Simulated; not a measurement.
```sh
dft run in.yaml --threads 2 --pin off --events-out ev --progress --plain --max-ram 4352MiB
```

```yaml
crystal:
  periodic: [false, false, false]
  atoms:
    - {symbol: O, position_ang: [-1.555173, 1.159548, -0.311448]}
    - {symbol: Si, position_ang: [-1.299492, -0.517848, -0.606218]}
    - {symbol: O, position_ang: [1.885952, -1.083925, 0.747916]}
    - {symbol: H, position_ang: [2.041583, -0.180332, 1.039013]}
    - {symbol: H, position_ang: [-2.416250, 1.390290, -0.657750]}
    - {symbol: H, position_ang: [0.971264, -1.004552, 0.339531]}
basis:
  gaussian: {orbitals: "def2-TZVPPD.json"}
total_charge: -1
hamiltonian: {xc: r2scan, dispersion: d4}
```

Describe the molecule in this file.

The species is H₃O₂Si⁻. Judged by distances it falls into 2 fragments: HOSi, H2O. This geometry has Cs symmetry. All atoms lie on one plane. Coordination: 2 O bent.

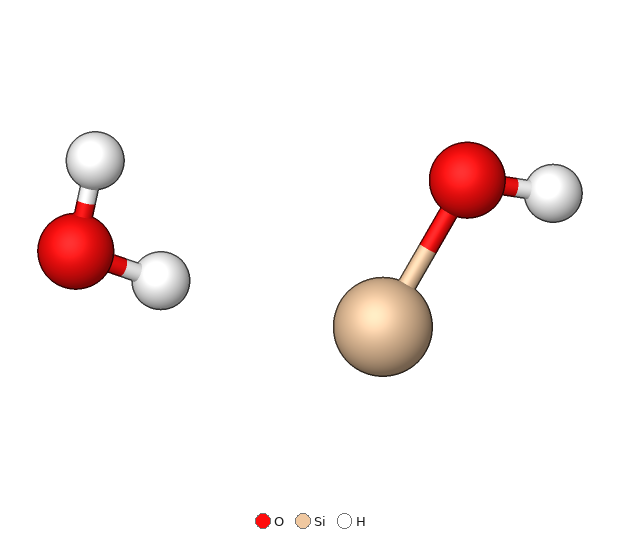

The r2SCAN-D4/def2-TZVPPD run behind this (6 atoms in its input) took 4.5 s of wall time on 2 threads of Arm Neoverse V2. The host was shared, so the time is rough. The program was a development build.
